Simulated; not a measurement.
## Molecular dynamics of GeHCl3 (part 1 of 3)

The run: molecular dynamics of GeHCl3. Method and program: RHF/def2-SVP.

It belongs to a series of runs on one base structure; here: dynamics from the highest image of the converged band. Figures and captions count atoms from 1; the log counts them from 0 in places.

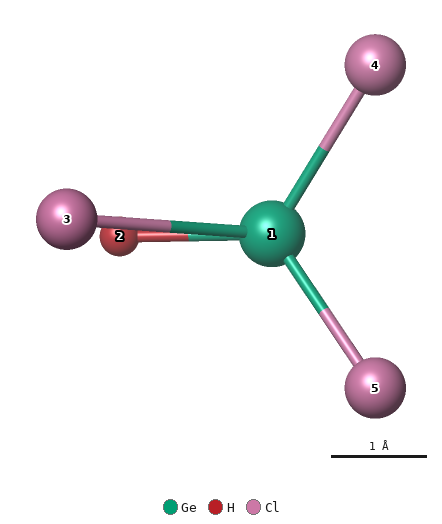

Figure 1. The structure as given in the input (ball-and-stick view, seen on its broad side; atoms are numbered from 1 in the order of the input). Sticks mark near contacts.

**Input**
```yaml
crystal:
  periodic: [false, false, false]
  atoms:
    - { symbol: Ge, position_ang: [-0.341078, 0.0, 0.373312] }
    - { symbol: H, position_ang: [0.848464, -1.0e-06, 1.479067] }
    - { symbol: Cl, position_ang: [2.210221, -1.0e-06, 0.458514] }
    - { symbol: Cl, position_ang: [-0.858906, 1.711417, -0.801548] }
    - { symbol: Cl, position_ang: [-0.858903, -1.711415, -0.801547] }
basis:
  gaussian: { orbitals: def2-SVP }
hamiltonian:
  xc: hf
md:
  timestep: 0.5
  n_steps: 200
  ensemble: nve
  temperature: 300.0
  initial_velocities: maxwell_boltzmann
  seed: 2846
```

Hardware: 1 thread of Arm Neoverse V1, 24 GiB of memory available, shared host.

Run as:
```bash
dft run input.yaml --threads 1 --pin off --max-ram 2048MiB --backend cpu --events-out ev --progress --plain --runs-dir out
```

**What the program printed**
```
Engine: dft, aarch64-unknown-linux-gnu
Functional definition: HF
  exchange = exact_x
  correlation = 0
902 factors; integrals over basis functions are off by at most 3.1e-4 eV
mean field evaluation 1: about -93980.0718 eV, gradient 2.3e1 eV
mean field evaluation 2: about -93980.0986 eV, gradient 2.3e1 eV
mean field evaluation 4: about -93981.8131 eV, gradient 1.9e0 eV
mean field evaluation 8: about -93981.8353 eV, gradient 1.1e-3 eV
mean field -93981.83525898 eV, -3453.7687425914 hartree, gradient 1.5e-5 eV, S^2 0.000000; 0 other end points of the search recorded, 0 dependent functions left out
the calculation of the forces begins
reference -93981.83525898 eV, -3453.7687425914 hartree; 42, 42 occupied and 49, 49 virtual orbitals, 902 factors
md step     0: t =     0.00 fs  T =   300.0 K  F+E_penalty+E_count = -93981.83525898 eV  E_kin = 0.116334 eV  conserved = -93981.71892498 eV  (37 SCF iters)
these checks for a lower state are left out or cut short: starts, cluster_reference, orbital_swaps, neighbouring_geometries, increment
902 factors; integrals over basis functions are off by at most 3.0e-4 eV
mean field evaluation 16: about -93981.8361 eV, gradient 1.8e-4 eV
mean field -93981.83614141 eV, -3453.7687750205 hartree, gradient 3.8e-5 eV, S^2 0.000000; 0 other end points of the search recorded, 0 dependent functions left out
the calculation of the forces begins
reference -93981.83614141 eV, -3453.7687750205 hartree; 42, 42 occupied and 49, 49 virtual orbitals, 902 factors
md step     1: t =     0.50 fs  T =   302.3 K  F+E_penalty+E_count = -93981.83614141 eV  E_kin = 0.117244 eV  conserved = -93981.71889755 eV  (38 SCF iters)
[... from here on the SCF iterations and repeated set-up lines of each step are left out, up to the last step ...]
md step     2: t =     1.00 fs  T =   309.1 K  F+E_penalty+E_count = -93981.83871093 eV  E_kin = 0.119859 eV  conserved = -93981.71885158 eV  (38 SCF iters)
md step     3: t =     1.50 fs  T =   322.0 K  F+E_penalty+E_count = -93981.84364074 eV  E_kin = 0.124854 eV  conserved = -93981.71878647 eV  (38 SCF iters)
md step     4: t =     2.00 fs  T =   343.5 K  F+E_penalty+E_count = -93981.85192057 eV  E_kin = 0.133220 eV  conserved = -93981.71870071 eV  (38 SCF iters)
md step     5: t =     2.50 fs  T =   377.3 K  F+E_penalty+E_count = -93981.86488456 eV  E_kin = 0.146293 eV  conserved = -93981.71859183 eV  (38 SCF iters)
md step     6: t =     3.00 fs  T =   427.5 K  F+E_penalty+E_count = -93981.88425179 eV  E_kin = 0.165793 eV  conserved = -93981.71845854 eV  (38 SCF iters)
md step     7: t =     3.50 fs  T =   499.9 K  F+E_penalty+E_count = -93981.91215974 eV  E_kin = 0.193857 eV  conserved = -93981.71830317 eV  (37 SCF iters)
md step     8: t =     4.00 fs  T =   600.9 K  F+E_penalty+E_count = -93981.95114902 eV  E_kin = 0.233011 eV  conserved = -93981.71813777 eV  (36 SCF iters)
md step     9: t =     4.50 fs  T =   737.6 K  F+E_penalty+E_count = -93982.00400758 eV  E_kin = 0.286011 eV  conserved = -93981.71799663 eV  (36 SCF iters)
md step    10: t =     5.00 fs  T =   916.4 K  F+E_penalty+E_count = -93982.07330081 eV  E_kin = 0.355345 eV  conserved = -93981.71795619 eV  (35 SCF iters)
md step    11: t =     5.50 fs  T =  1140.2 K  F+E_penalty+E_count = -93982.16030835 eV  E_kin = 0.442149 eV  conserved = -93981.71815951 eV  (36 SCF iters)
md step    12: t =     6.00 fs  T =  1403.4 K  F+E_penalty+E_count = -93982.26303023 eV  E_kin = 0.544199 eV  conserved = -93981.71883170 eV  (34 SCF iters)
md step    13: t =     6.50 fs  T =  1683.6 K  F+E_penalty+E_count = -93982.37311908 eV  E_kin = 0.652885 eV  conserved = -93981.72023374 eV  (34 SCF iters)
md step    14: t =     7.00 fs  T =  1934.3 K  F+E_penalty+E_count = -93982.47253585 eV  E_kin = 0.750065 eV  conserved = -93981.72247097 eV  (34 SCF iters)
md step    15: t =     7.50 fs  T =  2083.3 K  F+E_penalty+E_count = -93982.53292505 eV  E_kin = 0.807858 eV  conserved = -93981.72506731 eV  (34 SCF iters)
md step    16: t =     8.00 fs  T =  2056.2 K  F+E_penalty+E_count = -93982.52382616 eV  E_kin = 0.797347 eV  conserved = -93981.72647867 eV  (35 SCF iters)
md step    17: t =     8.50 fs  T =  1834.2 K  F+E_penalty+E_count = -93982.43569467 eV  E_kin = 0.711266 eV  conserved = -93981.72442916 eV  (34 SCF iters)
md step    18: t =     9.00 fs  T =  1526.2 K  F+E_penalty+E_count = -93982.31025952 eV  E_kin = 0.591848 eV  conserved = -93981.71841107 eV  (34 SCF iters)
md step    19: t =     9.50 fs  T =  1364.3 K  F+E_penalty+E_count = -93982.24178132 eV  E_kin = 0.529056 eV  conserved = -93981.71272504 eV  (34 SCF iters)
md step    20: t =    10.00 fs  T =  1546.3 K  F+E_penalty+E_count = -93982.31304004 eV  E_kin = 0.599641 eV  conserved = -93981.71339918 eV  (35 SCF iters)
md step    21: t =    10.50 fs  T =  2047.1 K  F+E_penalty+E_count = -93982.51383805 eV  E_kin = 0.793809 eV  conserved = -93981.72002915 eV  (34 SCF iters)
md step    22: t =    11.00 fs  T =  2631.7 K  F+E_penalty+E_count = -93982.74687787 eV  E_kin = 1.020504 eV  conserved = -93981.72637380 eV  (34 SCF iters)
md step    23: t =    11.50 fs  T =  3055.3 K  F+E_penalty+E_count = -93982.91330995 eV  E_kin = 1.184784 eV  conserved = -93981.72852561 eV  (34 SCF iters)
md step    24: t =    12.00 fs  T =  3210.0 K  F+E_penalty+E_count = -93982.97194847 eV  E_kin = 1.244771 eV  conserved = -93981.72717698 eV  (34 SCF iters)
md step    25: t =    12.50 fs  T =  3121.3 K  F+E_penalty+E_count = -93982.93485191 eV  E_kin = 1.210361 eV  conserved = -93981.72449084 eV  (34 SCF iters)
md step    26: t =    13.00 fs  T =  2877.2 K  F+E_penalty+E_count = -93982.83765650 eV  E_kin = 1.115739 eV  conserved = -93981.72191747 eV  (35 SCF iters)
md step    27: t =    13.50 fs  T =  2571.9 K  F+E_penalty+E_count = -93982.71730488 eV  E_kin = 0.997327 eV  conserved = -93981.71997798 eV  (35 SCF iters)
md step    28: t =    14.00 fs  T =  2280.1 K  F+E_penalty+E_count = -93982.60286974 eV  E_kin = 0.884177 eV  conserved = -93981.71869289 eV  (35 SCF iters)
md step    29: t =    14.50 fs  T =  2053.6 K  F+E_penalty+E_count = -93982.51424443 eV  E_kin = 0.796326 eV  conserved = -93981.71791868 eV  (36 SCF iters)
md step    30: t =    15.00 fs  T =  1924.4 K  F+E_penalty+E_count = -93982.46374223 eV  E_kin = 0.746235 eV  conserved = -93981.71750753 eV  (35 SCF iters)
md step    31: t =    15.50 fs  T =  1910.1 K  F+E_penalty+E_count = -93982.45805358 eV  E_kin = 0.740692 eV  conserved = -93981.71736110 eV  (35 SCF iters)
md step    32: t =    16.00 fs  T =  2017.1 K  F+E_penalty+E_count = -93982.49961590 eV  E_kin = 0.782175 eV  conserved = -93981.71744138 eV  (35 SCF iters)
md step    33: t =    16.50 fs  T =  2241.9 K  F+E_penalty+E_count = -93982.58714356 eV  E_kin = 0.869371 eV  conserved = -93981.71777241 eV  (35 SCF iters)
md step    34: t =    17.00 fs  T =  2570.6 K  F+E_penalty+E_count = -93982.71527187 eV  E_kin = 0.996832 eV  conserved = -93981.71843943 eV  (35 SCF iters)
md step    35: t =    17.50 fs  T =  2975.3 K  F+E_penalty+E_count = -93982.87334008 eV  E_kin = 1.153760 eV  conserved = -93981.71958004 eV  (35 SCF iters)
md step    36: t =    18.00 fs  T =  3409.6 K  F+E_penalty+E_count = -93983.04351953 eV  E_kin = 1.322183 eV  conserved = -93981.72133632 eV  (35 SCF iters)
md step    37: t =    18.50 fs  T =  3804.7 K  F+E_penalty+E_count = -93983.19911518 eV  E_kin = 1.475401 eV  conserved = -93981.72371425 eV  (35 SCF iters)
md step    38: t =    19.00 fs  T =  4071.9 K  F+E_penalty+E_count = -93983.30529649 eV  E_kin = 1.579018 eV  conserved = -93981.72627841 eV  (34 SCF iters)
md step    39: t =    19.50 fs  T =  4123.4 K  F+E_penalty+E_count = -93983.32673131 eV  E_kin = 1.598978 eV  conserved = -93981.72775354 eV  (34 SCF iters)
md step    40: t =    20.00 fs  T =  3922.3 K  F+E_penalty+E_count = -93983.24714007 eV  E_kin = 1.521004 eV  conserved = -93981.72613609 eV  (35 SCF iters)
md step    41: t =    20.50 fs  T =  3549.7 K  F+E_penalty+E_count = -93983.09702516 eV  E_kin = 1.376516 eV  conserved = -93981.72050867 eV  (35 SCF iters)
md step    42: t =    21.00 fs  T =  3219.0 K  F+E_penalty+E_count = -93982.96225666 eV  E_kin = 1.248247 eV  conserved = -93981.71400971 eV  (35 SCF iters)
md step    43: t =    21.50 fs  T =  3155.7 K  F+E_penalty+E_count = -93982.93630409 eV  E_kin = 1.223721 eV  conserved = -93981.71258320 eV  (36 SCF iters)
md step    44: t =    22.00 fs  T =  3408.1 K  F+E_penalty+E_count = -93983.03925173 eV  E_kin = 1.321593 eV  conserved = -93981.71765893 eV  (28 SCF iters)
md step    45: t =    22.50 fs  T =  3803.0 K  F+E_penalty+E_count = -93983.19881474 eV  E_kin = 1.474717 eV  conserved = -93981.72409810 eV  (28 SCF iters)
md step    46: t =    23.00 fs  T =  4105.1 K  F+E_penalty+E_count = -93983.31905266 eV  E_kin = 1.591870 eV  conserved = -93981.72718246 eV  (29 SCF iters)
md step    47: t =    23.50 fs  T =  4181.8 K  F+E_penalty+E_count = -93983.34822212 eV  E_kin = 1.621616 eV  conserved = -93981.72660652 eV  (29 SCF iters)
md step    48: t =    24.00 fs  T =  4033.0 K  F+E_penalty+E_count = -93983.28820573 eV  E_kin = 1.563930 eV  conserved = -93981.72427569 eV  (29 SCF iters)
md step    49: t =    24.50 fs  T =  3733.7 K  F+E_penalty+E_count = -93983.16963213 eV  E_kin = 1.447843 eV  conserved = -93981.72178933 eV  (29 SCF iters)
md step    50: t =    25.00 fs  T =  3374.0 K  F+E_penalty+E_count = -93983.02819430 eV  E_kin = 1.308356 eV  conserved = -93981.71983872 eV  (30 SCF iters)
md step    51: t =    25.50 fs  T =  3029.2 K  F+E_penalty+E_count = -93982.89319577 eV  E_kin = 1.174665 eV  conserved = -93981.71853043 eV  (31 SCF iters)
md step    52: t =    26.00 fs  T =  2752.1 K  F+E_penalty+E_count = -93982.78495794 eV  E_kin = 1.067211 eV  conserved = -93981.71774661 eV  (31 SCF iters)
md step    53: t =    26.50 fs  T =  2575.3 K  F+E_penalty+E_count = -93982.71600196 eV  E_kin = 0.998661 eV  conserved = -93981.71734096 eV  (32 SCF iters)
md step    54: t =    27.00 fs  T =  2516.3 K  F+E_penalty+E_count = -93982.69297589 eV  E_kin = 0.975769 eV  conserved = -93981.71720652 eV  (31 SCF iters)
md step    55: t =    27.50 fs  T =  2580.8 K  F+E_penalty+E_count = -93982.71809987 eV  E_kin = 1.000793 eV  conserved = -93981.71730706 eV  (31 SCF iters)
md step    56: t =    28.00 fs  T =  2764.5 K  F+E_penalty+E_count = -93982.78970043 eV  E_kin = 1.072027 eV  conserved = -93981.71767306 eV  (31 SCF iters)
md step    57: t =    28.50 fs  T =  3051.7 K  F+E_penalty+E_count = -93982.90177402 eV  E_kin = 1.183369 eV  conserved = -93981.71840509 eV  (31 SCF iters)
md step    58: t =    29.00 fs  T =  3411.5 K  F+E_penalty+E_count = -93983.04258693 eV  E_kin = 1.322926 eV  conserved = -93981.71966111 eV  (30 SCF iters)
md step    59: t =    29.50 fs  T =  3793.3 K  F+E_penalty+E_count = -93983.19257944 eV  E_kin = 1.470982 eV  conserved = -93981.72159704 eV  (30 SCF iters)
md step    60: t =    30.00 fs  T =  4122.0 K  F+E_penalty+E_count = -93983.32260962 eV  E_kin = 1.598411 eV  conserved = -93981.72419870 eV  (29 SCF iters)
md step    61: t =    30.50 fs  T =  4302.4 K  F+E_penalty+E_count = -93983.39529591 eV  E_kin = 1.668388 eV  conserved = -93981.72690747 eV  (29 SCF iters)
md step    62: t =    31.00 fs  T =  4246.4 K  F+E_penalty+E_count = -93983.37483767 eV  E_kin = 1.646659 eV  conserved = -93981.72817831 eV  (29 SCF iters)
md step    63: t =    31.50 fs  T =  3932.4 K  F+E_penalty+E_count = -93983.25066153 eV  E_kin = 1.524897 eV  conserved = -93981.72576495 eV  (29 SCF iters)
md step    64: t =    32.00 fs  T =  3478.4 K  F+E_penalty+E_count = -93983.06795942 eV  E_kin = 1.348838 eV  conserved = -93981.71912096 eV  (29 SCF iters)
md step    65: t =    32.50 fs  T =  3138.2 K  F+E_penalty+E_count = -93982.92953882 eV  E_kin = 1.216949 eV  conserved = -93981.71259008 eV  (30 SCF iters)
md step    66: t =    33.00 fs  T =  3140.8 K  F+E_penalty+E_count = -93982.93055583 eV  E_kin = 1.217959 eV  conserved = -93981.71259728 eV  (30 SCF iters)
md step    67: t =    33.50 fs  T =  3486.1 K  F+E_penalty+E_count = -93983.07093610 eV  E_kin = 1.351826 eV  conserved = -93981.71910971 eV  (30 SCF iters)
md step    68: t =    34.00 fs  T =  3945.7 K  F+E_penalty+E_count = -93983.25574642 eV  E_kin = 1.530053 eV  conserved = -93981.72569336 eV  (30 SCF iters)
md step    69: t =    34.50 fs  T =  4267.5 K  F+E_penalty+E_count = -93983.38288708 eV  E_kin = 1.654834 eV  conserved = -93981.72805274 eV  (30 SCF iters)
md step    70: t =    35.00 fs  T =  4335.0 K  F+E_penalty+E_count = -93983.40779657 eV  E_kin = 1.681037 eV  conserved = -93981.72675950 eV  (30 SCF iters)
md step    71: t =    35.50 fs  T =  4170.5 K  F+E_penalty+E_count = -93983.34127605 eV  E_kin = 1.617223 eV  conserved = -93981.72405321 eV  (30 SCF iters)
md step    72: t =    36.00 fs  T =  3861.9 K  F+E_penalty+E_count = -93983.21903530 eV  E_kin = 1.497570 eV  conserved = -93981.72146514 eV  (31 SCF iters)
md step    73: t =    36.50 fs  T =  3503.8 K  F+E_penalty+E_count = -93983.07823202 eV  E_kin = 1.358690 eV  conserved = -93981.71954244 eV  (30 SCF iters)
md step    74: t =    37.00 fs  T =  3170.6 K  F+E_penalty+E_count = -93982.94778047 eV  E_kin = 1.229482 eV  conserved = -93981.71829879 eV  (31 SCF iters)
md step    75: t =    37.50 fs  T =  2912.6 K  F+E_penalty+E_count = -93982.84704060 eV  E_kin = 1.129463 eV  conserved = -93981.71757744 eV  (30 SCF iters)
md step    76: t =    38.00 fs  T =  2760.2 K  F+E_penalty+E_count = -93982.78756561 eV  E_kin = 1.070342 eV  conserved = -93981.71722350 eV  (30 SCF iters)
md step    77: t =    38.50 fs  T =  2728.4 K  F+E_penalty+E_count = -93982.77514415 eV  E_kin = 1.058001 eV  conserved = -93981.71714265 eV  (31 SCF iters)
md step    78: t =    39.00 fs  T =  2820.7 K  F+E_penalty+E_count = -93982.81110688 eV  E_kin = 1.093793 eV  conserved = -93981.71731403 eV  (31 SCF iters)
md step    79: t =    39.50 fs  T =  3029.6 K  F+E_penalty+E_count = -93982.89262083 eV  E_kin = 1.174829 eV  conserved = -93981.71779140 eV  (30 SCF iters)
md step    80: t =    40.00 fs  T =  3335.0 K  F+E_penalty+E_count = -93983.01193161 eV  E_kin = 1.293233 eV  conserved = -93981.71869883 eV  (30 SCF iters)
md step    81: t =    40.50 fs  T =  3699.1 K  F+E_penalty+E_count = -93983.15465358 eV  E_kin = 1.434443 eV  conserved = -93981.72021079 eV  (30 SCF iters)
md step    82: t =    41.00 fs  T =  4061.9 K  F+E_penalty+E_count = -93983.29757672 eV  E_kin = 1.575127 eV  conserved = -93981.72245019 eV  (30 SCF iters)
md step    83: t =    41.50 fs  T =  4338.5 K  F+E_penalty+E_count = -93983.40761817 eV  E_kin = 1.682372 eV  conserved = -93981.72524604 eV  (30 SCF iters)
md step    84: t =    42.00 fs  T =  4430.5 K  F+E_penalty+E_count = -93983.44573755 eV  E_kin = 1.718053 eV  conserved = -93981.72768416 eV  (30 SCF iters)
md step    85: t =    42.50 fs  T =  4266.0 K  F+E_penalty+E_count = -93983.38203746 eV  E_kin = 1.654252 eV  conserved = -93981.72778501 eV  (31 SCF iters)
md step    86: t =    43.00 fs  T =  3871.6 K  F+E_penalty+E_count = -93983.22484043 eV  E_kin = 1.501339 eV  conserved = -93981.72350167 eV  (30 SCF iters)
md step    87: t =    43.50 fs  T =  3430.5 K  F+E_penalty+E_count = -93983.04628970 eV  E_kin = 1.330277 eV  conserved = -93981.71601318 eV  (30 SCF iters)
md step    88: t =    44.00 fs  T =  3217.3 K  F+E_penalty+E_count = -93982.95908243 eV  E_kin = 1.247593 eV  conserved = -93981.71148930 eV  (30 SCF iters)
md step    89: t =    44.50 fs  T =  3387.7 K  F+E_penalty+E_count = -93983.02844355 eV  E_kin = 1.313701 eV  conserved = -93981.71474291 eV  (30 SCF iters)
md step    90: t =    45.00 fs  T =  3830.4 K  F+E_penalty+E_count = -93983.20760848 eV  E_kin = 1.485337 eV  conserved = -93981.72227152 eV  (30 SCF iters)
md step    91: t =    45.50 fs  T =  4273.5 K  F+E_penalty+E_count = -93983.38460244 eV  E_kin = 1.657180 eV  conserved = -93981.72742281 eV  (30 SCF iters)
md step    92: t =    46.00 fs  T =  4506.4 K  F+E_penalty+E_count = -93983.47551898 eV  E_kin = 1.747488 eV  conserved = -93981.72803075 eV  (30 SCF iters)
md step    93: t =    46.50 fs  T =  4475.5 K  F+E_penalty+E_count = -93983.46134160 eV  E_kin = 1.735498 eV  conserved = -93981.72584372 eV  (30 SCF iters)
md step    94: t =    47.00 fs  T =  4240.9 K  F+E_penalty+E_count = -93983.36753254 eV  E_kin = 1.644530 eV  conserved = -93981.72300267 eV  (30 SCF iters)
md step    95: t =    47.50 fs  T =  3900.8 K  F+E_penalty+E_count = -93983.23325870 eV  E_kin = 1.512642 eV  conserved = -93981.72061632 eV  (31 SCF iters)
md step    96: t =    48.00 fs  T =  3544.7 K  F+E_penalty+E_count = -93983.09353547 eV  E_kin = 1.374578 eV  conserved = -93981.71895716 eV  (32 SCF iters)
md step    97: t =    48.50 fs  T =  3238.4 K  F+E_penalty+E_count = -93982.97370659 eV  E_kin = 1.255774 eV  conserved = -93981.71793256 eV  (30 SCF iters)
md step    98: t =    49.00 fs  T =  3023.8 K  F+E_penalty+E_count = -93982.88993021 eV  E_kin = 1.172560 eV  conserved = -93981.71736977 eV  (30 SCF iters)
md step    99: t =    49.50 fs  T =  2924.8 K  F+E_penalty+E_count = -93982.85131435 eV  E_kin = 1.134182 eV  conserved = -93981.71713255 eV  (30 SCF iters)
md step   100: t =    50.00 fs  T =  2951.7 K  F+E_penalty+E_count = -93982.86176590 eV  E_kin = 1.144612 eV  conserved = -93981.71715402 eV  (30 SCF iters)
md step   101: t =    50.50 fs  T =  3103.5 K  F+E_penalty+E_count = -93982.92092899 eV  E_kin = 1.203487 eV  conserved = -93981.71744181 eV  (30 SCF iters)
md step   102: t =    51.00 fs  T =  3367.9 K  F+E_penalty+E_count = -93983.02407727 eV  E_kin = 1.306000 eV  conserved = -93981.71807695 eV  (30 SCF iters)
md step   103: t =    51.50 fs  T =  3718.0 K  F+E_penalty+E_count = -93983.16097999 eV  E_kin = 1.441776 eV  conserved = -93981.71920445 eV  (30 SCF iters)
md step   104: t =    52.00 fs  T =  4107.9 K  F+E_penalty+E_count = -93983.31395356 eV  E_kin = 1.592966 eV  conserved = -93981.72098749 eV  (30 SCF iters)
md step   105: t =    52.50 fs  T =  4467.7 K  F+E_penalty+E_count = -93983.45592732 eV  E_kin = 1.732465 eV  conserved = -93981.72346192 eV  (31 SCF iters)
md step   106: t =    53.00 fs  T =  4705.4 K  F+E_penalty+E_count = -93983.55087078 eV  E_kin = 1.824658 eV  conserved = -93981.72621267 eV  (29 SCF iters)
md step   107: t =    53.50 fs  T =  4728.2 K  F+E_penalty+E_count = -93983.56140507 eV  E_kin = 1.833489 eV  conserved = -93981.72791600 eV  (30 SCF iters)
md step   108: t =    54.00 fs  T =  4494.9 K  F+E_penalty+E_count = -93983.46943197 eV  E_kin = 1.743049 eV  conserved = -93981.72638309 eV  (30 SCF iters)
```

Time and hardware: the run behind this (5 atoms in its input) took 7.1 min (wall time) on one thread of Arm Neoverse V1. The machine was shared, and the program was a development build.
